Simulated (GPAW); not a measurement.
**CO/Ag(111): work function by functional and basis**

How far do functional and basis move the work function of CO/Ag(111)?

Method: GPAW, PAW setups; slab in vacuum, relaxation, in the first sound run; inputs show where later runs differ, in GPAW 26.7.0.

## Step 1: The structure

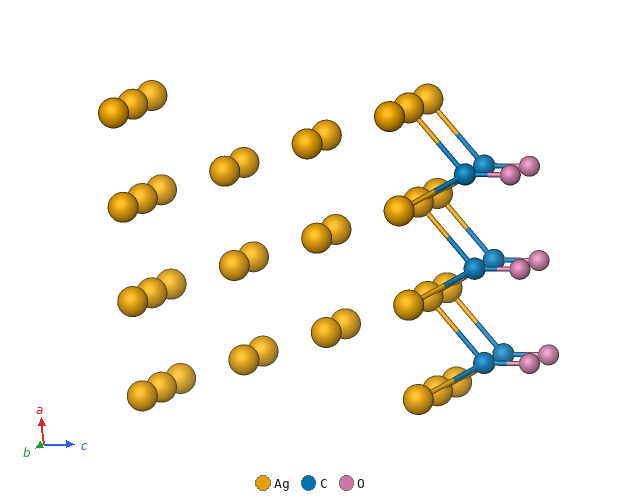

The starting structure, seen from the side, with the c axis across the page (silver orange, carbon blue, oxygen pink). 3×2×1 cells are drawn. Bonds to atoms that aren't drawn are left out. Some periodic images of atoms are drawn too.

The cell holds 6 atoms: 4 Ag, 1 C and 1 O. Its edges and angles: a = 2.892 Å, b = 2.892 Å, c = 27.692 Å, α = 90.0°, β = 90.0°, γ = 60.0°. Vacuum lies along c.

## Step 2: Relaxing the atoms

Forces are removed first; all later runs use this geometry. The lowest 2 atoms are held at bulk positions and keep their forces.

run.py reads:

```python
import json
import numpy as np
from ase import Atoms
from ase.constraints import FixAtoms
from ase.optimize import BFGS
from gpaw import GPAW, PW

slab = Atoms(
    ['Ag', 'Ag', 'Ag', 'Ag', 'C', 'O'],
    positions=[
        [0.00000, 0.00000, 9.00000],
        [1.44603, 0.83487, 11.36136],
        [2.89207, 1.66974, 13.72273],
        [0.00000, 0.00000, 16.08409],
        [1.44603, 0.83487, 17.53187],
        [1.44603, 0.83487, 18.69187]],
    cell=[[2.89207, 0.0, 0.0], [1.44603, 2.5046, 0.0], [0.0, 0.0, 27.69187]],
    pbc=[True, True, False])

slab.calc = GPAW(mode=PW(500), xc='PBE', kpts={'size': (12, 12, 1), 'gamma': True},
                 occupations={'name': 'fermi-dirac', 'width': 0.1}, nbands='160%',
                 convergence={'density': 1e-05}, maxiter=200,
                 poissonsolver={'dipolelayer': 'xy'},
                 symmetry={'tolerance': 1e-3, 'extra_ids': [1, 1, 0, 0, 0, 0]}, txt='slab.txt')
result = {}
slab.set_constraint(FixAtoms([0, 1]))
path = []
opt = BFGS(slab, maxstep=0.2)
opt.attach(lambda: path.append((slab.get_potential_energy(), slab.positions.tolist(), slab.get_forces().tolist())))
result['relaxed'] = bool(opt.run(fmax=0.03, steps=40))
result['path'] = path
energy = slab.get_potential_energy()
fermi = slab.calc.get_fermi_level()
v = slab.calc.get_electrostatic_potential().mean((0, 1)) - fermi
n = slab.calc.get_pseudo_density().mean((0, 1))
L = slab.cell[2, 2]
z = np.arange(len(v)) * L / len(v)
low, high = slab.positions[:, 2].min(), slab.positions[:, 2].max()
below, above = np.interp([low - 6.8, high + 6.8], z, v)
slopes = [np.interp(x, z, np.gradient(v, z)) for x in (low - 6.8, high + 6.8)]
eps = np.array([[slab.calc.get_eigenvalues(k, s) for k in range(len(slab.calc.get_ibz_k_points()))]
                for s in range(slab.calc.get_number_of_spins())]) - fermi
top, bottom = eps[eps < 0].max(), eps[eps > 0].min()
dipole = slab.get_dipole_moment()[2]
print(f'energy {energy:.4f} eV, Fermi level {fermi:.4f} eV, dipole {dipole:.5f} e A')
print(f'potential 6.8 A off the faces, from the Fermi level: lower {below:.4f} eV, upper {above:.4f} eV')
print(f'slope of the potential there: lower {slopes[0]:.5f}, upper {slopes[1]:.5f} eV/A')
print(f'nearest levels on the mesh: {top:.4f} and {bottom:.4f} eV')
print('magnetic moment', round(slab.get_magnetic_moment(), 3))
result.update(energy=energy, fermi=fermi, dipole=dipole, below=below, above=above, slopes=slopes, edges=[top, bottom],
              z=z.tolist(), v=v.tolist(), n=n.tolist(), positions=slab.positions.tolist(),
              forces=slab.get_forces(apply_constraint=False).tolist(), moments=slab.get_magnetic_moments().tolist())
json.dump(result, open('result.json', 'w'))
```

Run with:

```
OMP_NUM_THREADS=1 OPENBLAS_NUM_THREADS=1 python run.py
```

What it wrote:

```text
Step          Energy          fmax
BFGS:    0      -24.857367        0.929754
BFGS:    1      -24.872641        1.211770
BFGS:    2      -24.920474        0.878223
BFGS:    3      -24.945877        0.294258
BFGS:    4      -24.955110        0.317043
BFGS:    5      -24.960758        0.352128
BFGS:    6      -24.967617        0.305590
BFGS:    7      -24.971875        0.210800
BFGS:    8      -24.975550        0.248079
BFGS:    9      -24.977896        0.281116
BFGS:   10      -24.980961        0.278164
BFGS:   11      -24.987372        0.232361
BFGS:   12      -24.996885        0.161058
BFGS:   13      -25.018985        0.128400
BFGS:   14      -25.021674        0.079208
BFGS:   15      -25.021964        0.058700
BFGS:   16      -25.023382        0.010624
energy -24.9860 eV, Fermi level 0.4796 eV, dipole -0.04684 e A
potential 6.8 A off the faces, from the Fermi level: lower 4.4960 eV, upper 5.6563 eV
slope of the potential there: lower -0.00075, upper 0.00006 eV/A
nearest levels on the mesh: -0.0152 and 0.0584 eV
magnetic moment 0.0
```

Elapsed: 48 min, on 1 thread of Arm Neoverse V1, shared host; peak memory 0.32 GiB.

The steps of the relaxation:

| step | energy less that of the first step (eV) | largest force (eV/Å) |
| --- | --- | --- |
| 1 | 0.0000 | 0.9298 |
| 2 | -0.0152 | 1.2118 |
| 3 | -0.0624 | 0.8782 |
| 4 | -0.0875 | 0.2943 |
| 5 | -0.0967 | 0.3170 |
| 6 | -0.1025 | 0.3521 |
| 7 | -0.1095 | 0.3056 |
| 8 | -0.1138 | 0.2108 |
| 9 | -0.1173 | 0.2481 |
| 10 | -0.1195 | 0.2811 |
| 11 | -0.1224 | 0.2782 |
| 12 | -0.1286 | 0.2324 |
| 13 | -0.1380 | 0.1611 |
| 14 | -0.1611 | 0.1284 |
| 15 | -0.1640 | 0.0792 |
| 16 | -0.1644 | 0.0587 |
| 17 | -0.1660 | 0.0106 |

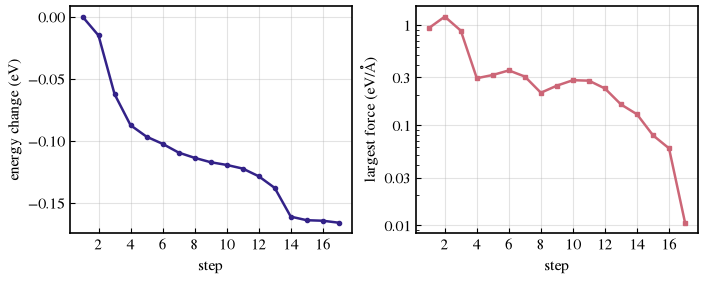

Energy and largest force along the relaxation.

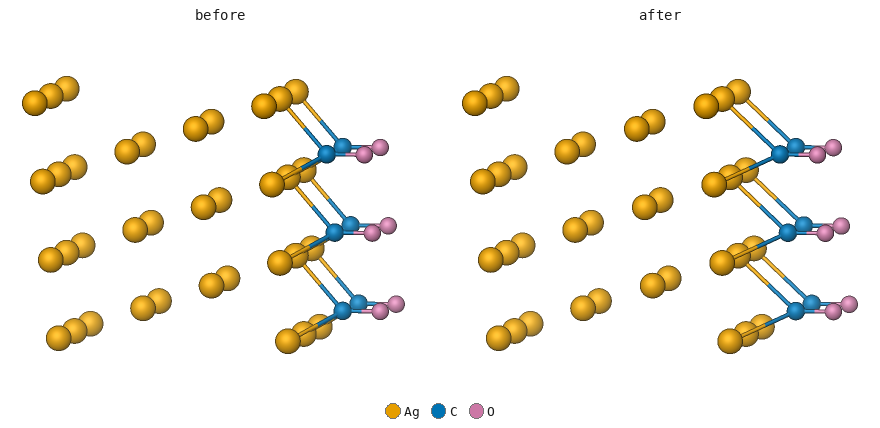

Before and after, at one scale. Bonds to atoms that aren't drawn are left out.

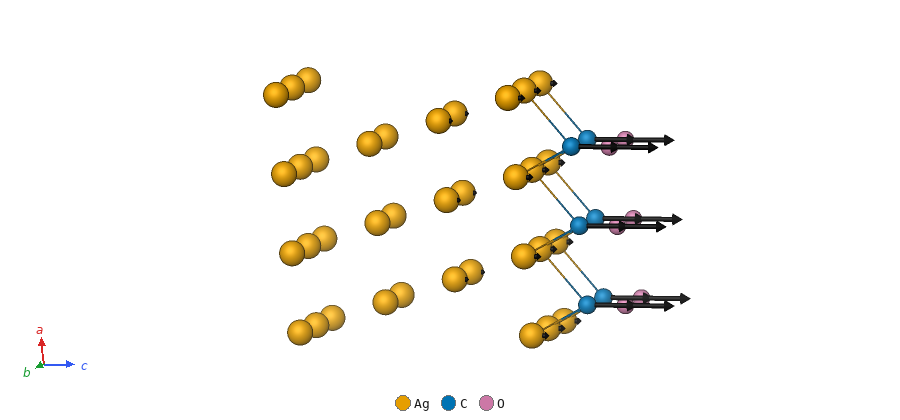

Displacements in the relaxation, exaggerated; the longest in the cell stands for 0.41 Å. Bonds to atoms that aren't drawn are left out. 3×2×1 cells are drawn. Some periodic images of atoms are drawn too.

The atoms that moved most (Å):

| atom | dx | dy | dz | length |
| --- | --- | --- | --- | --- |
| C5 | 0.000 | 0.000 | 0.407 | 0.407 |
| O6 | 0.000 | 0.000 | 0.405 | 0.405 |
| Ag4 | 0.000 | 0.000 | 0.068 | 0.068 |
| Ag3 | 0.000 | 0.000 | 0.037 | 0.037 |

Final coordinates:

```xyz
6
Lattice="2.8921 0.0000 0.0000 1.4460 2.5046 0.0000 0.0000 0.0000 27.6919" Properties=species:S:1:pos:R:3
Ag    0.0000    0.0000    9.0000
Ag    1.4460    0.8349   11.3614
Ag    2.8921    1.6697   13.7594
Ag    0.0000    0.0000   16.1516
C     1.4460    0.8349   17.9390
O     1.4460    0.8349   19.0967
```

This step gave:

| Quantity | Value |
| --- | --- |
| dipole along the normal | -0.04684 e·Å |
| levels nearest the Fermi level on the mesh | -0.01523, 0.05842 eV from the Fermi level |
| upper work function | 5.656 eV |
| lower work function | 4.496 eV |

The electrostatic potential energy of an electron (without an applied field's), less the Fermi level, planar mean oscillates, so the rows of the table below give means over windows of 2.31 Å about each position, cut where the curve ends. Its maxima inside the range that stand out by 2 % of the span (Å: eV): 10.2: 0.752, 12.6: 0.965, 14.9: 0.837, 17.2: -1.17, 18.6: -2.10. Its minima: 9.0: -20.6, 11.3: -20.8, 13.7: -20.8, 16.2: -21.5, 18.0: -12.6, 19.0: -10.2.

The electrostatic potential energy of an electron (without an applied field's), less the Fermi level, planar mean by z; means over each step:

| z (Å) | electrostatic potential energy of an electron (without an applied field's), less the Fermi level, planar mean (eV) |
| --- | --- |
| 1.16 | 4.54 |
| 3.46 | 4.50 |
| 5.77 | 4.45 |
| 8.08 | -4.62 |
| 10.39 | -7.99 |
| 12.70 | -7.59 |
| 15.01 | -7.83 |
| 17.32 | -8.19 |
| 19.63 | 0.128 |
| 21.94 | 5.65 |
| 24.25 | 5.66 |
| 26.56 | 5.63 |

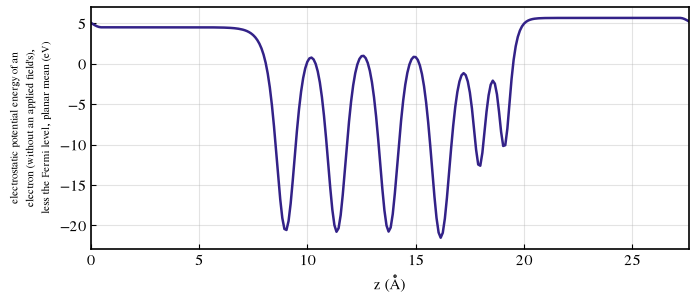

Electrostatic potential energy of an electron (without an applied field's), less the Fermi level, planar mean against z.

The pseudo valence density, planar mean oscillates, so the rows of the table below give means over windows of 2.4 Å about each position, cut where the curve ends. Its maxima inside the range that stand out by 2 % of the span (Å: e/Å³): 9.0: 2.56, 11.3: 2.57, 13.8: 2.48, 16.2: 2.57, 19.0: 0.906. Its minima: 10.2: 0.191, 12.5: 0.186, 15.0: 0.190, 17.1: 0.309.

The pseudo valence density, planar mean by z; means over each step:

| z (Å) | pseudo valence density, planar mean (e/Å³) |
| --- | --- |
| 3.60 | 7.3e-6 |
| 6.00 | 0.00273 |
| 8.40 | 0.895 |
| 10.80 | 0.985 |
| 13.20 | 0.980 |
| 15.60 | 0.980 |
| 18.00 | 0.501 |
| 20.40 | 0.143 |
| 22.80 | 1.2e-5 |

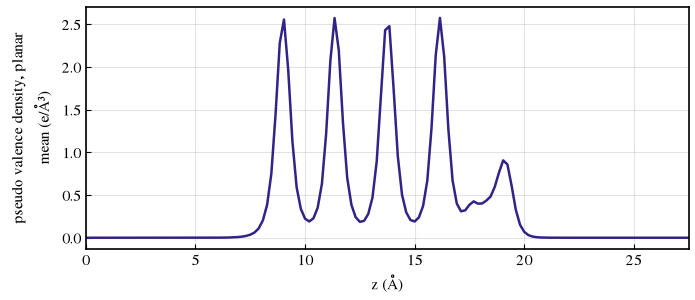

Pseudo valence density, planar mean, plotted against z.

The relaxation lowered the energy of the cell by 0.166 eV (energies extrapolated to zero smearing; the optimiser's log prints free energies). The largest force left on a free atom is 0.011 eV/Å.

## Step 3: The slab's potential

With the geometry fixed, the planar mean of the potential gives the vacuum level on each side.

This step: GPAW, PAW setups; slab in vacuum (GPAW 26.7.0).

run.py: that of step 2 with these lines changed.

```diff
@@ -3,4 +3,2 @@
 from ase import Atoms
-from ase.constraints import FixAtoms
-from ase.optimize import BFGS
 from gpaw import GPAW, PW
@@ -12,6 +10,6 @@
         [1.44603, 0.83487, 11.36136],
-        [2.89207, 1.66974, 13.72273],
-        [0.00000, 0.00000, 16.08409],
-        [1.44603, 0.83487, 17.53187],
-        [1.44603, 0.83487, 18.69187]],
+        [2.89207, 1.66974, 13.75942],
+        [0.00000, 0.00000, 16.15161],
+        [1.44603, 0.83487, 17.93903],
+        [1.44603, 0.83487, 19.09668]],
     cell=[[2.89207, 0.0, 0.0], [1.44603, 2.5046, 0.0], [0.0, 0.0, 27.69187]],
@@ -23,10 +21,4 @@
                  poissonsolver={'dipolelayer': 'xy'},
-                 symmetry={'tolerance': 1e-3, 'extra_ids': [1, 1, 0, 0, 0, 0]}, txt='slab.txt')
+                 symmetry={'tolerance': 1e-3}, txt='slab.txt')
 result = {}
-slab.set_constraint(FixAtoms([0, 1]))
-path = []
-opt = BFGS(slab, maxstep=0.2)
-opt.attach(lambda: path.append((slab.get_potential_energy(), slab.positions.tolist(), slab.get_forces().tolist())))
-result['relaxed'] = bool(opt.run(fmax=0.03, steps=40))
-result['path'] = path
 energy = slab.get_potential_energy()
```

What it wrote:

```text
energy -24.9860 eV, Fermi level 0.4797 eV, dipole -0.04681 e A
potential 6.8 A off the faces, from the Fermi level: lower 4.4957 eV, upper 5.6561 eV
slope of the potential there: lower -0.00071, upper 0.00006 eV/A
nearest levels on the mesh: -0.0152 and 0.0584 eV
magnetic moment 0.0
```

It took 4.6 min on 1 thread; peak memory 0.31 GiB.

This step gave:

```
dipole along the normal                    : -0.04681 e·Å
levels nearest the Fermi level on the mesh : -0.01525, 0.05843 eV from the Fermi level
```

The electrostatic potential energy of an electron (without an applied field's), less the Fermi level, planar mean oscillates, so the rows of the table below give means over windows of 2.31 Å about each position, cut where the curve ends. Its maxima inside the range that stand out by 2 % of the span (Å: eV): 10.2: 0.752, 12.6: 0.965, 14.9: 0.837, 17.2: -1.17, 18.6: -2.10. Its minima: 9.0: -20.6, 11.3: -20.8, 13.7: -20.8, 16.2: -21.5, 18.0: -12.6, 19.0: -10.2.

The electrostatic potential energy of an electron (without an applied field's), less the Fermi level, planar mean by z; means over each step:

(Unchanged from step 2.)

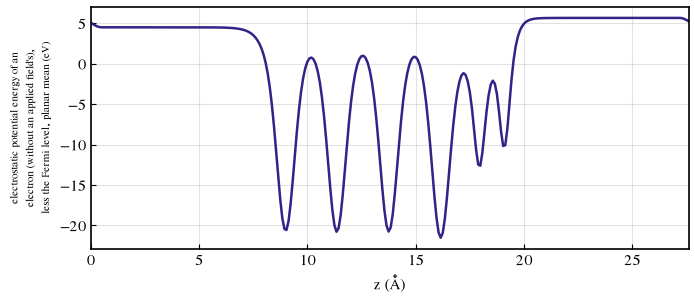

Electrostatic potential energy of an electron (without an applied field's), less the Fermi level, planar mean, plotted against z.

The pseudo valence density, planar mean oscillates, so the rows of the table below give means over windows of 2.4 Å about each position, cut where the curve ends. Its maxima inside the range that stand out by 2 % of the span (Å: e/Å³): 9.0: 2.56, 11.3: 2.57, 13.8: 2.48, 16.2: 2.57, 19.0: 0.906. Its minima: 10.2: 0.191, 12.5: 0.186, 15.0: 0.190, 17.1: 0.309.

Pseudo valence density, planar mean against z; means over each step:

| z (Å) | pseudo valence density, planar mean (e/Å³) |
| --- | --- |
| 3.60 | 7.2e-6 |
| 6.00 | 0.00273 |
| 8.40 | 0.895 |
| 10.80 | 0.985 |
| 13.20 | 0.980 |
| 15.60 | 0.980 |
| 18.00 | 0.501 |
| 20.40 | 0.143 |
| 22.80 | 1.2e-5 |

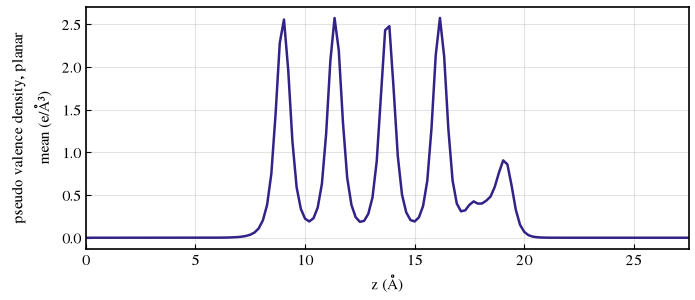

Pseudo valence density, planar mean, plotted against z.

Force by atom:

| atom | x (eV/Å) | y (eV/Å) | z (eV/Å) | size |
| --- | --- | --- | --- | --- |
| Ag1 | 0.000 | 0.000 | -0.170 | 0.170 |
| Ag2 | 0.000 | 0.000 | 0.115 | 0.115 |
| Ag3 | 0.000 | 0.000 | -0.010 | 0.010 |
| Ag4 | 0.000 | 0.000 | -0.011 | 0.011 |
| C5 | 0.000 | 0.000 | 0.011 | 0.011 |
| O6 | 0.000 | 0.000 | 0.006 | 0.006 |

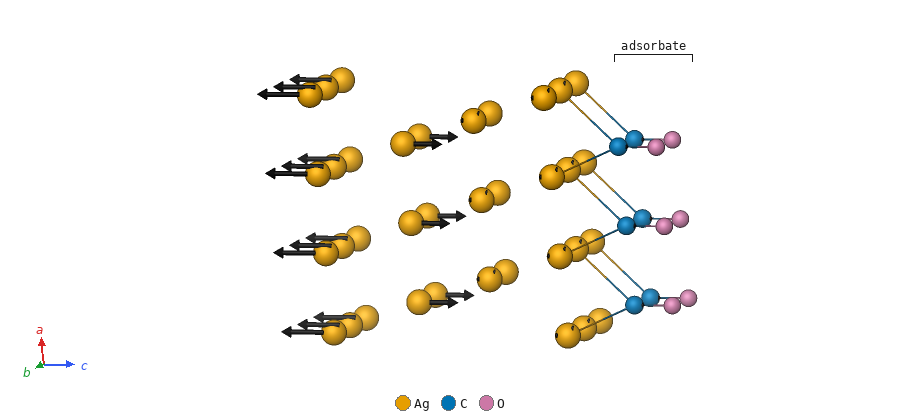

Force as arrows, the longest 0.170 eV/Å. Bonds to atoms that aren't drawn are left out. 3×2×1 cells are drawn. Some periodic images of atoms are drawn too.

The potential is flat to 7.1e-4 eV/Å where it is read, so the vacuum is wide enough.

## Step 4: Self-consistent run: xc = "vdW-DF2"

The same geometry under vdW-DF2, to see how far the functional moves the levels against the vacuum (the van der Waals functionals take revPBE setups).

run.py: that of step 3 with these lines changed.

```diff
@@ -17,3 +17,3 @@
 
-slab.calc = GPAW(mode=PW(500), xc='PBE', kpts={'size': (12, 12, 1), 'gamma': True},
+slab.calc = GPAW(mode=PW(500), xc='vdW-DF2', kpts={'size': (12, 12, 1), 'gamma': True},
                  occupations={'name': 'fermi-dirac', 'width': 0.1}, nbands='160%',
```

What it wrote:

```text
energy -413.0119 eV, Fermi level 0.2872 eV, dipole -0.05335 e A
potential 6.8 A off the faces, from the Fermi level: lower 4.8746 eV, upper 6.1990 eV
slope of the potential there: lower -0.00095, upper 0.00034 eV/A
nearest levels on the mesh: -0.0539 and 0.0624 eV
magnetic moment 0.0
```

It took 18 min on 1 thread; peak memory 0.48 GiB.

Numbers from this step:

```yaml
dipole_along_the_normal: -0.05335 e·Å
levels_nearest_the_fermi_level_on_the_mesh: -0.05392, 0.06239 eV from the Fermi level
upper_work_function: 6.199 eV
lower_work_function: 4.875 eV
```

The electrostatic potential energy of an electron (without an applied field's), less the Fermi level, planar mean oscillates, so the rows of the table below give means over windows of 2.31 Å about each position, cut where the curve ends. Its maxima inside the range that stand out by 2 % of the span (Å: eV): 10.2: 0.333, 12.6: 0.534, 14.9: 0.444, 17.2: -1.32, 18.6: -1.98. Its minima: 9.0: -20.6, 11.3: -20.9, 13.7: -20.9, 16.2: -21.6, 18.0: -12.6, 19.0: -9.85.

Table of electrostatic potential energy of an electron (without an applied field's), less the Fermi level, planar mean by z; means over each step:

| z (Å) | electrostatic potential energy of an electron (without an applied field's), less the Fermi level, planar mean (eV) |
| --- | --- |
| 1.16 | 4.93 |
| 3.46 | 4.87 |
| 5.77 | 4.82 |
| 8.08 | -4.54 |
| 10.39 | -8.27 |
| 12.70 | -7.89 |
| 15.01 | -8.09 |
| 17.32 | -8.25 |
| 19.63 | 0.524 |
| 21.94 | 6.18 |
| 24.25 | 6.20 |
| 26.56 | 6.17 |

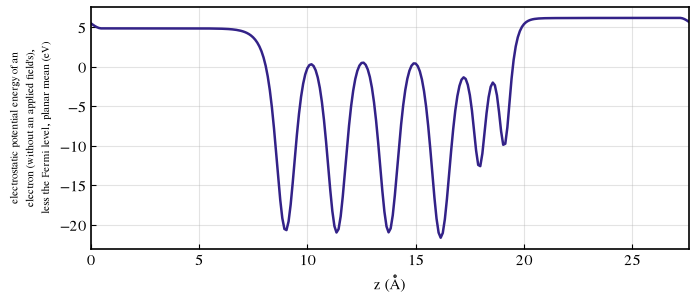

Electrostatic potential energy of an electron (without an applied field's), less the Fermi level, planar mean, plotted against z.

The pseudo valence density, planar mean oscillates, so the rows of the table below give means over windows of 2.4 Å about each position, cut where the curve ends. Its maxima inside the range that stand out by 2 % of the span (Å: e/Å³): 9.0: 2.56, 11.3: 2.58, 13.8: 2.48, 16.2: 2.58, 19.0: 0.911. Its minima: 10.2: 0.185, 12.5: 0.181, 15.0: 0.185, 17.1: 0.302.

Pseudo valence density, planar mean against z; means over each step:

| z (Å) | pseudo valence density, planar mean (e/Å³) |
| --- | --- |
| 3.60 | 1.2e-5 |
| 6.00 | 0.00314 |
| 8.40 | 0.895 |
| 10.80 | 0.985 |
| 13.20 | 0.980 |
| 15.60 | 0.980 |
| 18.00 | 0.500 |
| 20.40 | 0.143 |
| 22.80 | 2.4e-5 |

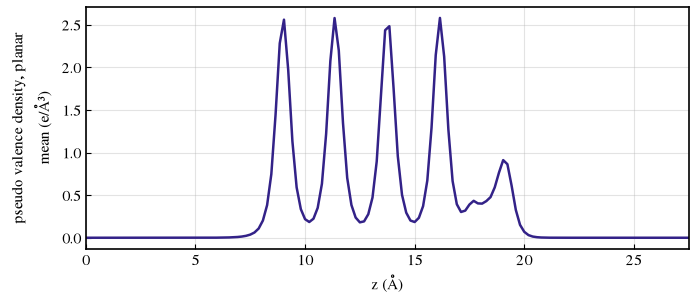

Pseudo valence density, planar mean, plotted against z.

Force by atom:

| atom | x (eV/Å) | y (eV/Å) | z (eV/Å) | size |
| --- | --- | --- | --- | --- |
| Ag1 | 0.00 | 0.00 | -0.85 | 0.85 |
| Ag2 | 0.00 | 0.00 | 0.16 | 0.16 |
| Ag3 | 0.00 | 0.00 | 0.00 | 0.00 |
| Ag4 | 0.00 | 0.00 | -0.29 | 0.29 |
| C5 | 0.00 | 0.00 | 1.03 | 1.03 |
| O6 | 0.00 | 0.00 | 0.51 | 0.51 |

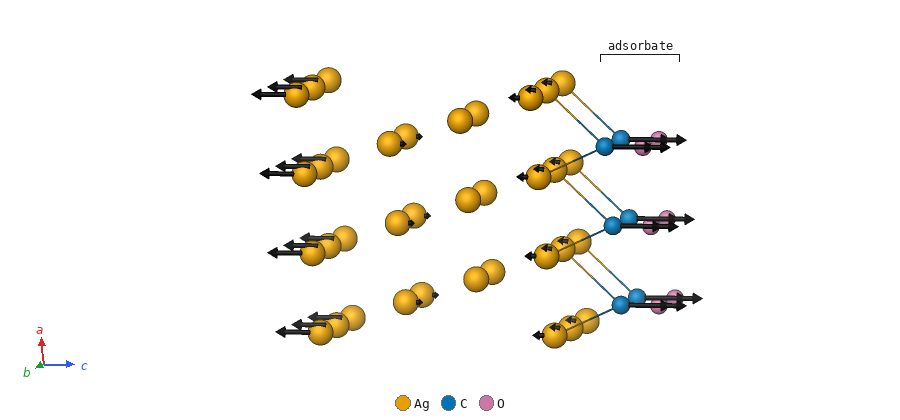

Force as arrows, the longest 1.03 eV/Å. Bonds to atoms that aren't drawn are left out. 3×2×1 cells are drawn. Some periodic images of atoms are drawn too.

The upper face's work function is 6.199 eV, against 5.656 eV in the first plane-wave PBE run at this geometry.

(Continued in part 2 of 2.)

[Logs are printed without paths, hosts, clocks, repeated set-up lines and the standing remarks that a program may print on its own settings, such as how far it seeks lower states.]

[Hosts, paths, dates, database ids (printed as entryN), source tags and the programs' standing remarks are cut or masked in the printed files.]
